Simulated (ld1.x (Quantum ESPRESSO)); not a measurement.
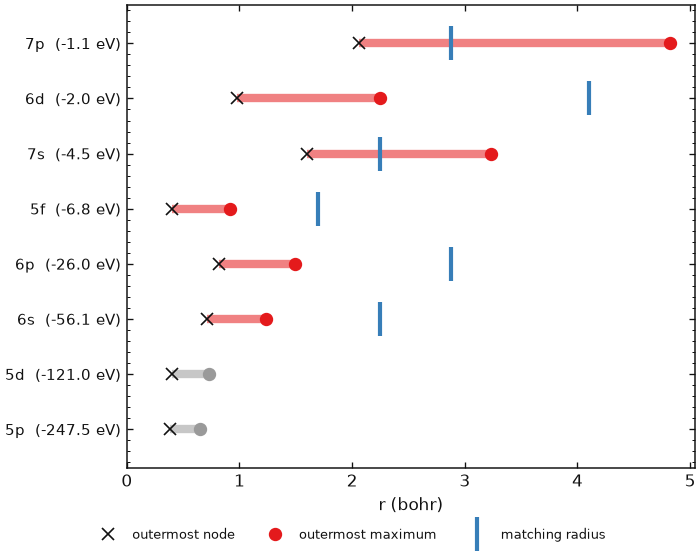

Fig. 1: Outer shells of the all-electron reference atom: each bar runs from the outermost node (or the nucleus) to the outermost maximum of u(r); the tick is the radius chosen for the pseudo-wave. Shells without a tick have no pseudo-wave of their own. Levels, nodes and maxima are from ld1.x, scalar-relativistic.

- Radii against the shells: 6s: 2.25 bohr, outside the maximum; 6p: 2.88 bohr, outside the maximum; 5f: 1.70 bohr, outside the maximum; 7s: 2.25 bohr, between node and maximum; 6d: 4.10 bohr, outside the maximum; 7p: 2.88 bohr, between node and maximum. The s, p and d channels couldn't be tested for ghost states or cutoffs, since the overlap operator isn't positive definite there.

## Pseudopotential generation for Cm

System: curium (Cm, Z = 96), core [Xe] 4f14 5d10, reference valence 5f7 6s2 6p6 6d1 7s2 7p0, valence charge 18.
Method: PAW potential, PBE, scalar-relativistic, made with ld1.x (Quantum ESPRESSO) 7.5.

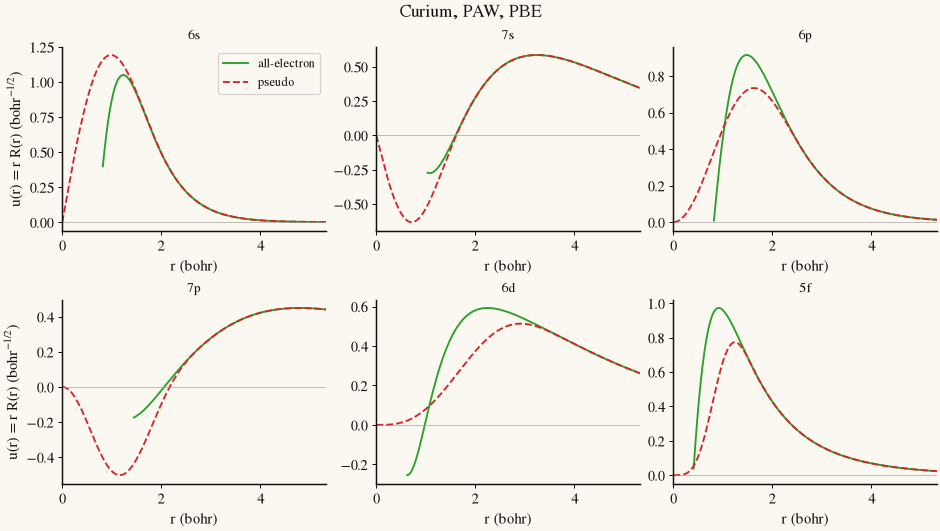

Fig. 2: All-electron valence functions (solid) with their pseudo partners (dashed). The innermost oscillations of some all-electron curves aren't drawn. Reference configuration 5f7 6s2 6p6 6d1 7s2 7p0.

- Matching radii: 6s at 2.25 bohr; 7s at 2.25 bohr; 6p at 2.88 bohr; 7p at 2.88 bohr; 6d at 4.10 bohr; 5f at 1.70 bohr. The curves merge smoothly, so the plot gives these only roughly.
- Nodes of the pseudo-waves: 6s has no node; 7s has a node at about 1.6 bohr; 6p has no node; 7p has a node at about 2.2 bohr; 6d has no node; 5f has no node. A node in 7s and 7p is allowed, since a lower shell of the same l is also in the valence. The potential isn't sound: its overlap operator has a negative eigenvalue, -0.15.

These pictures come from the run below.

**Input**
```
 &input
   title='Cm', zed=96., rel=1, dft='PBE', iswitch=3,
   config='[Rn] 5f7 6d1 7s2 7p0',
   nld=4, rlderiv=4.45, eminld=-6.0, emaxld=5.0, deld=0.02
 /
 &inputp
   pseudotype=3, lpaw=.true., tm=.true., lloc=-2, rcloc=2.05,
   nlcc=.true., new_core_ps=.true., rcore=1.15,
   which_augfun='BESSEL', rmatch_augfun=0.95,
   file_pseudopw='Cm.UPF', file_wfcaegen='ae.wfc', file_wfcncgen='nc.wfc', file_beta='beta', file_chi='chi', file_wfcusgen='us.wfc'
 /
8
6S  1  0   2.00   0.00  1.75  2.25  0.0
7S  2  0   2.00   0.00  1.75  2.25  0.0
6P  2  1   6.00   0.00  2.72  2.88  0.0
7P  3  1   0.00   0.00  2.72  2.88  0.0
6D  3  2   1.00   0.00  3.80  4.10  0.0
6D  3  2   0.00   0.20  3.80  4.10  0.0
5F  4  3   7.00   0.00  1.30  1.70  0.0
5F  4  3   0.00   0.95  1.30  1.70  0.0
 &test
   configts(1)='5f7 6s2 6p6 6d1 7s2 7p0'
 /
```

**Input of the test run**
```
 &input
   title='Cm', zed=96., rel=1, dft='PBE', iswitch=2,
   config='[Rn] 5f7 6d1 7s2 7p0'
 /
 &test
   file_pseudo='Cm.UPF', nconf=8,
   configts(1)='5f7 6s2 6p6 6d1 7s2 7p0',
   configts(2)='5f7 6s2 6p6 6d1 7s1 7p0',
   configts(3)='5f7 6s2 6p6 6d1 7s0 7p0',
   configts(4)='5f7 6s2 6p6 6d0 7s0 7p0',
   configts(5)='5f7 6s2 6p6 6d1 7s1 7p1',
   configts(6)='5f6 6s2 6p6 6d0 7s0 7p0',
   configts(7)='5f7 6s2 6p6 6d0 7s2 7p1',
   configts(8)='5f7 6s2 6p6 6d2 7s1 7p0'
 /
```

Run as:
```bash
ld1.x < Cm.in > Cm.out
```

**The program's output**
```
     Program LD1 v.7.5
     --------------------------- All-electron run ----------------------------

     Cm
     scalar relativistic calculation

     atomic number is 96.00
     dft =PBE   lsd =0 sic =0 latt =0  beta=0.20 tr2=1.0E-14
     Exchange-correlation= PBE
                           (   1   4   3   4   0   0   0)
     mesh =1295 r(mesh) = 100.54967 a.u. xmin = -7.00 dx = 0.01250
     1 Ry =  13.60569312 eV, c = 137.03599908

     n l     nl                  e(Ry)          e(Ha)          e(eV)
     1 0     1S 1( 2.00)     -9480.2851     -4740.1425   -128985.8495
     2 0     2S 1( 2.00)     -1802.1916      -901.0958    -24520.0662
     2 1     2P 1( 6.00)     -1471.7735      -735.8868    -20024.4991
     3 0     3S 1( 2.00)      -461.4382      -230.7191     -6278.1860
     3 1     3P 1( 6.00)      -370.7350      -185.3675     -5044.1065
     4 0     4S 1( 2.00)      -120.7101       -60.3550     -1642.3446
     4 1     4P 1( 6.00)       -91.1636       -45.5818     -1240.3438
     3 2     3D 1(10.00)      -297.6655      -148.8328     -4049.9460
     5 0     5S 1( 2.00)       -27.5122       -13.7561      -374.3226
     5 1     5P 1( 6.00)       -18.1903        -9.0951      -247.4914
     4 2     4D 1(10.00)       -63.3729       -31.6865      -862.2323
     6 0     6S 1( 2.00)        -4.1198        -2.0599       -56.0523
     5 2     5D 1(10.00)        -8.8965        -4.4482      -121.0430
     4 3     4F 1(14.00)       -34.5674       -17.2837      -470.3137
     6 1     6P 1( 6.00)        -1.9073        -0.9536       -25.9496
     5 3     5F 1( 7.00)        -0.4998        -0.2499        -6.7995
     6 2     6D 1( 1.00)        -0.1475        -0.0737        -2.0065
     7 0     7S 1( 2.00)        -0.3327        -0.1663        -4.5265
     7 1     7P 1( 0.00)        -0.0818        -0.0409        -1.1125

     final scf error:  9.0E-16 reached in  35 iterations

     Etot =  -62451.317568 Ry,  -31225.658784 Ha, -849693.461951 eV

     Ekin =   75031.873187 Ry,   37515.936594 Ha, 1020860.641032 eV
     Encl = -159527.234798 Ry,  -79763.617399 Ha,-2170478.601415 eV
     Eh   =   23064.046772 Ry,   11532.023386 Ha,  313802.342560 eV
     Exc  =   -1020.002730 Ry,    -510.001365 Ha,  -13877.844128 eV

     normalization and overlap integrals

     s(1S/1S) =  1.000000  <r> =   0.0128  <r2> =    0.0002  r(max) =   0.0075
     s(2S/2S) =  1.000000  <r> =   0.0536  <r2> =    0.0034  r(max) =   0.0450
     s(2P/2P) =  1.000000  <r> =   0.0506  <r2> =    0.0031  r(max) =   0.0392
     s(3S/3S) =  1.000000  <r> =   0.1385  <r2> =    0.0220  r(max) =   0.1285
     s(3P/3P) =  1.000000  <r> =   0.1439  <r2> =    0.0240  r(max) =   0.1318
     s(4S/4S) =  1.000000  <r> =   0.2986  <r2> =    0.1006  r(max) =   0.2860
     s(4P/4P) =  1.000000  <r> =   0.3237  <r2> =    0.1189  r(max) =   0.3082
     s(3D/3D) =  1.000000  <r> =   0.1312  <r2> =    0.0201  r(max) =   0.1079
     s(5S/5S) =  1.000000  <r> =   0.6128  <r2> =    0.4196  r(max) =   0.5831
     s(5P/5P) =  1.000000  <r> =   0.6923  <r2> =    0.5377  r(max) =   0.6526
     s(4D/4D) =  1.000000  <r> =   0.3351  <r2> =    0.1291  r(max) =   0.3082
     s(6S/6S) =  1.000000  <r> =   1.3433  <r2> =    2.0162  r(max) =   1.2345
     s(5D/5D) =  1.000000  <r> =   0.8043  <r2> =    0.7343  r(max) =   0.7303
     s(4F/4F) =  1.000000  <r> =   0.3275  <r2> =    0.1250  r(max) =   0.2653
     s(6P/6P) =  1.000000  <r> =   1.6819  <r2> =    3.1899  r(max) =   1.4891
     s(5F/5F) =  1.000000  <r> =   1.2305  <r2> =    1.8751  r(max) =   0.9145
     s(6D/6D) =  1.000000  <r> =   3.2064  <r2> =   12.6184  r(max) =   2.2494
     s(7S/7S) =  1.000000  <r> =   3.8264  <r2> =   16.6147  r(max) =   3.2322
     s(7P/7P) =  1.000000  <r> =   5.9891  <r2> =   41.5126  r(max) =   4.8218

     ------------------------ End of All-electron run ------------------------

     --------------------- Generating PAW atomic setup --------------------

      Generating local potential from pseudized AE potential:
      Matching radius rcloc =   2.0500
      Enforcing V''(0)=0 (lloc=-2)

      Local pseudo, rcloc= 2.035 Estimated cut-off energy=     7.79 Ry

      Computing core charge for nlcc:

       r > 1.16 : true rho core
      Core charge pseudized with two Bessel functions
      Integrated core pseudo-charge :  23.09
      Wfc-us  6S rcutus= 2.249  Estimated cut-off energy=    11.18 Ry
      Wfc-us  7S rcutus= 2.249  Estimated cut-off energy=    22.49 Ry
      Wfc-us  6P rcutus= 2.888  Estimated cut-off energy=    10.46 Ry
      Wfc-us  7P rcutus= 2.888  Estimated cut-off energy=    19.47 Ry
      Wfc-us  6D rcutus= 4.099  Estimated cut-off energy=     6.93 Ry
      Wfc-us  6D rcutus= 4.099  Estimated cut-off energy=    11.37 Ry
      Wfc-us  5F rcutus= 1.709  Estimated cut-off energy=    54.67 Ry
      Wfc-us  5F rcutus= 1.709  Estimated cut-off energy=    80.98 Ry

     Required augmentation: BESSEL   radius:    0.950000
     Suggested rho cutoff for augmentation: 167.26 Ry

     Estimated PAW energy =-1181.139260 Ryd

     The PAW screened D coefficients
     2.86881     1.92020     0.00000     0.00000     0.00000     0.00000
     0.00000     0.00000
     1.92020     0.83215     0.00000     0.00000     0.00000     0.00000
     0.00000     0.00000
     0.00000     0.00000    -0.40534     0.57746     0.00000     0.00000
     0.00000     0.00000
     0.00000     0.00000     0.57746     0.24131     0.00000     0.00000
     0.00000     0.00000
     0.00000     0.00000     0.00000     0.00000    -0.06902     0.02952
     0.00000     0.00000
     0.00000     0.00000     0.00000     0.00000     0.02952     0.03254
     0.00000     0.00000
     0.00000     0.00000     0.00000     0.00000     0.00000     0.00000
    -3.17864    -2.05221
     0.00000     0.00000     0.00000     0.00000     0.00000     0.00000
    -2.05221    -1.63650

     The PAW descreened D coefficients (US)
    -2.26360    -1.88885     0.00000     0.00000     0.00000     0.00000
     0.00000     0.00000
    -1.88885    -1.43318     0.00000     0.00000     0.00000     0.00000
     0.00000     0.00000
     0.00000     0.00000     3.51353    -1.91943     0.00000     0.00000
     0.00000     0.00000
     0.00000     0.00000    -1.91943    -2.19334     0.00000     0.00000
     0.00000     0.00000
     0.00000     0.00000     0.00000     0.00000     4.55509     2.01410
     0.00000     0.00000
     0.00000     0.00000     0.00000     0.00000     2.01410     0.41303
     0.00000     0.00000
     0.00000     0.00000     0.00000     0.00000     0.00000     0.00000
     2.13439     0.88630
     0.00000     0.00000     0.00000     0.00000     0.00000     0.00000
     0.88630    -0.02066

     ------------------- End of pseudopotential generation -------------------

     --------------------------- All-electron run ----------------------------

     Cm
     scalar relativistic calculation

     atomic number is 96.00
     dft = SLA  PW   PBX  PBC   lsd =0 sic =0 latt =0  beta=0.20 tr2=1.0E-14
     Exchange-correlation=  SLA  PW   PBX  PBC
                           (   1   4   3   4   0   0   0)
     mesh =1295 r(mesh) = 100.54967 a.u. xmin = -7.00 dx = 0.01250
     1 Ry =  13.60569312 eV, c = 137.03599908

     n l     nl                  e(Ry)          e(Ha)          e(eV)
     1 0     1S 1( 2.00)     -9480.2851     -4740.1425   -128985.8495
     2 0     2S 1( 2.00)     -1802.1916      -901.0958    -24520.0662
     2 1     2P 1( 6.00)     -1471.7735      -735.8868    -20024.4991
     3 0     3S 1( 2.00)      -461.4382      -230.7191     -6278.1860
     3 1     3P 1( 6.00)      -370.7350      -185.3675     -5044.1065
     4 0     4S 1( 2.00)      -120.7101       -60.3550     -1642.3446
     4 1     4P 1( 6.00)       -91.1636       -45.5818     -1240.3438
     3 2     3D 1(10.00)      -297.6655      -148.8328     -4049.9460
     5 0     5S 1( 2.00)       -27.5122       -13.7561      -374.3226
     5 1     5P 1( 6.00)       -18.1903        -9.0951      -247.4914
     4 2     4D 1(10.00)       -63.3729       -31.6865      -862.2323
     6 0     6S 1( 2.00)        -4.1198        -2.0599       -56.0523
     5 2     5D 1(10.00)        -8.8965        -4.4482      -121.0430
     4 3     4F 1(14.00)       -34.5674       -17.2837      -470.3137
     6 1     6P 1( 6.00)        -1.9073        -0.9536       -25.9496
     5 3     5F 1( 7.00)        -0.4998        -0.2499        -6.7995
     6 2     6D 1( 1.00)        -0.1475        -0.0737        -2.0065
     7 0     7S 1( 2.00)        -0.3327        -0.1663        -4.5265
     7 1     7P 1( 0.00)        -0.0818        -0.0409        -1.1125

     final scf error:  9.0E-16 reached in  35 iterations

     Etot =  -62451.317568 Ry,  -31225.658784 Ha, -849693.461951 eV

     Ekin =   75031.873187 Ry,   37515.936594 Ha, 1020860.641032 eV
     Encl = -159527.234798 Ry,  -79763.617399 Ha,-2170478.601415 eV
     Eh   =   23064.046772 Ry,   11532.023386 Ha,  313802.342560 eV
     Exc  =   -1020.002730 Ry,    -510.001365 Ha,  -13877.844128 eV

     normalization and overlap integrals

     s(1S/1S) =  1.000000  <r> =   0.0128  <r2> =    0.0002  r(max) =   0.0075
     s(2S/2S) =  1.000000  <r> =   0.0536  <r2> =    0.0034  r(max) =   0.0450
     s(2P/2P) =  1.000000  <r> =   0.0506  <r2> =    0.0031  r(max) =   0.0392
     s(3S/3S) =  1.000000  <r> =   0.1385  <r2> =    0.0220  r(max) =   0.1285
     s(3P/3P) =  1.000000  <r> =   0.1439  <r2> =    0.0240  r(max) =   0.1318
     s(4S/4S) =  1.000000  <r> =   0.2986  <r2> =    0.1006  r(max) =   0.2860
     s(4P/4P) =  1.000000  <r> =   0.3237  <r2> =    0.1189  r(max) =   0.3082
     s(3D/3D) =  1.000000  <r> =   0.1312  <r2> =    0.0201  r(max) =   0.1079
     s(5S/5S) =  1.000000  <r> =   0.6128  <r2> =    0.4196  r(max) =   0.5831
     s(5P/5P) =  1.000000  <r> =   0.6923  <r2> =    0.5377  r(max) =   0.6526
     s(4D/4D) =  1.000000  <r> =   0.3351  <r2> =    0.1291  r(max) =   0.3082
     s(6S/6S) =  1.000000  <r> =   1.3433  <r2> =    2.0162  r(max) =   1.2345
     s(5D/5D) =  1.000000  <r> =   0.8043  <r2> =    0.7343  r(max) =   0.7303
     s(4F/4F) =  1.000000  <r> =   0.3275  <r2> =    0.1250  r(max) =   0.2653
     s(6P/6P) =  1.000000  <r> =   1.6819  <r2> =    3.1899  r(max) =   1.4891
     s(5F/5F) =  1.000000  <r> =   1.2305  <r2> =    1.8751  r(max) =   0.9145
     s(6D/6D) =  1.000000  <r> =   3.2064  <r2> =   12.6184  r(max) =   2.2494
     s(7S/7S) =  1.000000  <r> =   3.8264  <r2> =   16.6147  r(max) =   3.2322
     s(7P/7P) =  1.000000  <r> =   5.9891  <r2> =   41.5126  r(max) =   4.8218

     ------------------------ End of All-electron run ------------------------

     Computing logarithmic derivative in   4.44563
     Computing logarithmic derivative in   4.44563
     Computing the partial wave expansion
     R is outside the sphere for l=    0 j= 0.00
     R is outside the sphere for l=    0 j= 0.00
     R is outside the sphere for l=    1 j= 0.00
     R is outside the sphere for l=    1 j= 0.00
     R is outside the sphere for l=    2 j= 0.00
     R is outside the sphere for l=    2 j= 0.00
     R is outside the sphere for l=    3 j= 0.00
     R is outside the sphere for l=    3 j= 0.00

     ---------------------- Testing the pseudopotential ----------------------

     Cm
     scalar relativistic calculation

     atomic number is 96.00   valence charge is 18.00
     dft = SLA  PW   PBX  PBC   lsd =0 sic =0 latt =0  beta=0.20 tr2=1.0E-14
     mesh =1295 r(mesh) = 100.54967 xmin = -7.00 dx = 0.01250

     n l     nl             e AE (Ry)        e PS (Ry)    De AE-PS (Ry)
     4 3     5F   1( 7.00)       -0.49976       -0.49972       -0.00004
     1 0     6S   1( 2.00)       -4.11977       -4.11972       -0.00004
     2 1     6P   1( 6.00)       -1.90726       -1.90724       -0.00003
     3 2     6D   1( 1.00)       -0.14747       -0.14748        0.00001
     2 0     7S   1( 2.00)       -0.33269       -0.33268       -0.00001
     3 1     7P   1( 0.00)       -0.08176       -0.08176       -0.00001

     eps = 4.3E-15  iter = 21

     Etot =  -62451.317568 Ry,  -31225.658784 Ha, -849693.461951 eV
     Etotps = -1181.139254 Ry,    -590.569627 Ha,  -16070.218229 eV

     Ekin =     391.782853 Ry,     195.891427 Ha,    5330.477270 eV
     Encl =    -726.551161 Ry,    -363.275581 Ha,   -9885.232141 eV
     Ehrt =     173.631888 Ry,      86.815944 Ha,    2362.382188 eV
     Ecxc =   -1020.002834 Ry,    -510.001417 Ha,  -13877.845546 eV
     (Ecc =     -65.117709 Ry,     -32.558854 Ha,    -885.971563 eV)

     ---------------------- End of pseudopotential test ----------------------
```

**Output of the test run (extracts)**
```
     ---------------------- Testing the pseudopotential ----------------------

     Cm
     scalar relativistic calculation

     atomic number is 96.00   valence charge is 18.00
     dft =SLA  PW   PBX  PBC   lsd =0 sic =0 latt =0  beta=0.20 tr2=1.0E-14
     mesh =1295 r(mesh) = 100.54967 xmin = -7.00 dx = 0.01250

     n l     nl             e AE (Ry)        e PS (Ry)    De AE-PS (Ry)
     4 3     5F   1( 7.00)       -0.49976       -0.49972       -0.00004
     1 0     6S   1( 2.00)       -4.11977       -4.11972       -0.00004
     2 1     6P   1( 6.00)       -1.90726       -1.90724       -0.00003
     3 2     6D   1( 1.00)       -0.14747       -0.14748        0.00001
     2 0     7S   1( 2.00)       -0.33269       -0.33268       -0.00001
     3 1     7P   1( 0.00)       -0.08176       -0.08176       -0.00001

     eps = 4.1E-15  iter = 21

     Etot =  -62451.317560 Ry,  -31225.658780 Ha, -849693.461850 eV
     Etotps = -1181.139254 Ry,    -590.569627 Ha,  -16070.218228 eV

     Ekin =     391.782853 Ry,     195.891427 Ha,    5330.477272 eV
     Encl =    -726.551162 Ry,    -363.275581 Ha,   -9885.232142 eV
     Ehrt =     173.631888 Ry,      86.815944 Ha,    2362.382188 eV
     Ecxc =   -1020.002834 Ry,    -510.001417 Ha,  -13877.845546 eV
     (Ecc =     -65.117709 Ry,     -32.558854 Ha,    -885.971563 eV)

     ---------------------- End of pseudopotential test ----------------------

     ---------------------- Testing the pseudopotential ----------------------

     Cm
     scalar relativistic calculation

     atomic number is 96.00   valence charge is 18.00
     dft =SLA  PW   PBX  PBC   lsd =0 sic =0 latt =0  beta=0.20 tr2=1.0E-14
     mesh =1295 r(mesh) = 100.54967 xmin = -7.00 dx = 0.01250

     n l     nl             e AE (Ry)        e PS (Ry)    De AE-PS (Ry)
     4 3     5F   1( 7.00)       -0.97118       -0.95450       -0.01668  !
     1 0     6S   1( 2.00)       -4.59271       -4.58741       -0.00530  !
     2 1     6P   1( 6.00)       -2.37968       -2.36973       -0.00994  !
     3 2     6D   1( 1.00)       -0.57550       -0.57008       -0.00542  !
     2 0     7S   1( 1.00)       -0.72665       -0.72780        0.00115
     3 1     7P   1( 0.00)       -0.40269       -0.40772        0.00503  !

     eps = 3.8E-15  iter = 38

     Etot =  -62450.792676 Ry,  -31225.396338 Ha, -849686.320442 eV
     Etotps = -1180.613485 Ry,    -590.306742 Ha,  -16063.064769 eV
     dEtot_ae =       0.524884 Ry
     dEtot_ps =       0.525770 Ry,   Delta E=      -0.000886 Ry

     Ekin =     392.079190 Ry,     196.039595 Ha,    5334.509145 eV
     Encl =    -718.576870 Ry,    -359.288435 Ha,   -9776.736375 eV
     Ehrt =     165.634131 Ry,      82.817065 Ha,    2253.567153 eV
     Ecxc =   -1019.749936 Ry,    -509.874968 Ha,  -13874.404692 eV
     (Ecc =     -65.117709 Ry,     -32.558854 Ha,    -885.971563 eV)

     ---------------------- End of pseudopotential test ----------------------
```

**Summary**

- outcome: generated, but the overlap operator is not positive, so unusable
- configuration tests: test run stopped at test 2 of 7 (negative rho)
- lowest eigenvalue of the overlap operator S in a Bessel basis (separate test): -0.15 (s channel); it is negative, so in a basis up to 400 Ry S is not positive definite
- largest excitation error among the tests solved: -12 meV (all-electron minus pseudo) for 5f7 6s2 6p6 6d1 7s1 7p0
- range over which the phases arctan(r u′/u) at the test radius agree within 0.05 rad (a looser test near the poles than one of phase shifts): s: between about -4.1 and 1.2 Ry; d: up to about 0.5 Ry; f: over the whole range computed; p: not judged
- hardware: 1 CPU thread, shared host
- wall time: 5.2 s

**Remarks**

The scattering phases part by more than π/2 and stay apart in s from about 4.0 Ry: a level there is either far displaced or one that only the pseudo-atom has. The s, p and d channels couldn't be tested for ghost states or cutoffs, since the overlap operator isn't positive definite there.
